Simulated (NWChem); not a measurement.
Run report: GaNH₂ClF (charge +1), single-point calculation

System: GaNH₂ClF, charge +1, multiplicity 2.
Method: B3LYP/6-31G*, UKS (NWChem 7.3.0).

The geometry is that of the parent species in another charge or spin state. The geometry comes from this level: PBE0-D4/def2-TZVP.

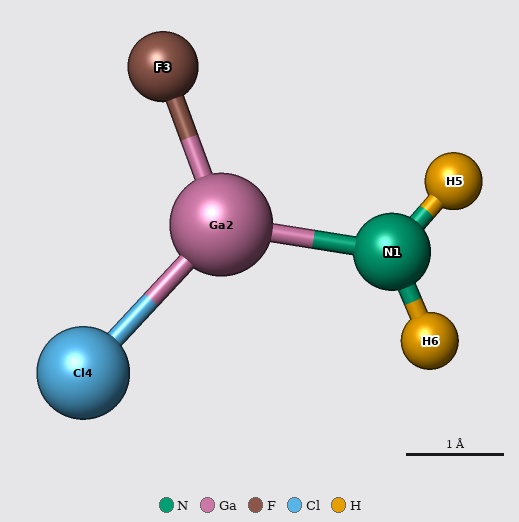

Figure 1. The input geometry (ball-and-stick view, seen on its broad side; atoms are numbered from 1 in the order of the input). Sticks mark near contacts. Bond lengths as drawn: Cl–Ga 2.12 Å, F–Ga 1.74 Å, Ga–N 1.79 Å and H–N 1.00 to 1.01 Å.

**The input**
```python
from ase.io import read
from ase.calculators.nwchem import NWChem

system = read('work.xyz')

calc = NWChem(
    label='work',
    theory='dft',
    memory='2200 mb',
    basis='6-31G*',
    basispar='spherical bse',
    charge=1,
    dft={'xc': 'b3lyp', 'mult': '2', 'grid': 'xfine', 'convergence': 'energy 1e-08', 'iterations': '100', 'mulliken': None},
    task='energy',
)
system.calc = calc

print("Total energy (eV):", round(system.get_potential_energy(), 6))
```

**File work.xyz**
```
6
ClFGaH2N
N     -0.193400     1.027000    -0.045900
Ga     0.233000    -0.711000     0.012900
F      1.569300    -1.221300     1.009300
Cl    -0.740100    -2.208600    -1.123700
H      0.201900     1.691500     0.596800
H     -1.028600     1.358600    -0.495600
```

**File work.nwi**
```
title "work"

permanent_dir work

scratch_dir work

start work

geometry units angstrom nocenter noautosym noautoz
  N  -1.9339999999999999e-01 1.0269999999999999e+00 -4.5900000000000003e-02
  Ga 2.3300000000000001e-01 -7.1099999999999997e-01 1.2900000000000000e-02
  F  1.5692999999999999e+00 -1.2213000000000001e+00 1.0093000000000001e+00
  Cl -7.4009999999999998e-01 -2.2086000000000001e+00 -1.1236999999999999e+00
  H  2.0190000000000000e-01 1.6915000000000000e+00 5.9680000000000000e-01
  H  -1.0286000000000000e+00 1.3586000000000000e+00 -4.9559999999999998e-01
end

charge 1

memory 2200 mb

basis spherical bse noprint
   * library 6-31G*
end

dft
  xc b3lyp
  mult 2
  grid xfine
  convergence energy 1e-08
  iterations 100
  mulliken
end

task dft energy
```

Launched with:
```bash
export ASE_NWCHEM_COMMAND="nwchem PREFIX.nwi > PREFIX.nwo"
python run.py
```

**The program's output**
```
Total energy (eV): -69126.122535
```

**Results in brief**

- outcome: converged
- total energy: −2540.338168 hartree
- basis functions: 82
- ⟨S²⟩: 0.758
- hardware: 1 thread of Intel Xeon @ 2.50GHz (Skylake/Cascade Lake), 32 GiB of memory available, shared host
- wall time: 1.8 min
- peak memory: 0.13 GiB
